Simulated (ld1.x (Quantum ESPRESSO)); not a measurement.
Co, PAW, made with ld1.x (Quantum ESPRESSO) 7.5 (PBE, scalar-relativistic). Core [Ne] 3s2, reference 3p6 3d7 4s1 4p0 (charge +1). Waves: 4s (bound): rcutus 2.60 bohr; 4s channel at -0.55 Ry: rcutus 2.60 bohr; 3p (bound): rcutus 1.55 bohr; 4p (bound, empty): rcutus 1.55 bohr; 3d (bound): rcutus 0.95 bohr; 3d channel at 4.92 Ry: rcutus 0.95 bohr. Local part: all-electron potential smoothed inside 2.05 bohr (lloc = -1). Core correction: Bessel-smoothed model core inside 0.75 bohr. Augmentation charge: GAUSS, radius 0.55 bohr.

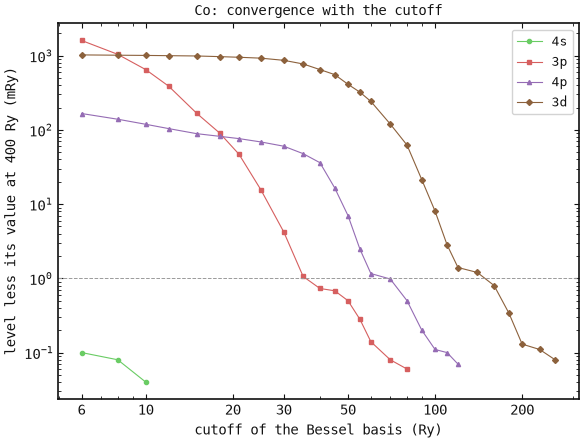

The pseudo-atom Hamiltonian at the reference potential is diagonalised in spherical Bessel functions (20 bohr box) up to the cutoff. Curves: distance of each valence level from its value at 400 Ry.

Which occupied shell is the hardest?

3d: its level needs 160 Ry to come within 1 mRy, against 40 Ry for 3p.

At which cutoff does each level come within 1 mRy for good?

4s: 6 Ry or less; 3p: 40 Ry; 4p: 70 Ry; 3d: 160 Ry.

From which cutoff is the occupation-weighted sum of levels good to 10 mRy, and to 1 mRy?

120 Ry and 200 Ry, on the ladder of cutoffs that was run.

Run time: the calculation behind this needed 5.2 s of wall time on one thread (processor not recorded).
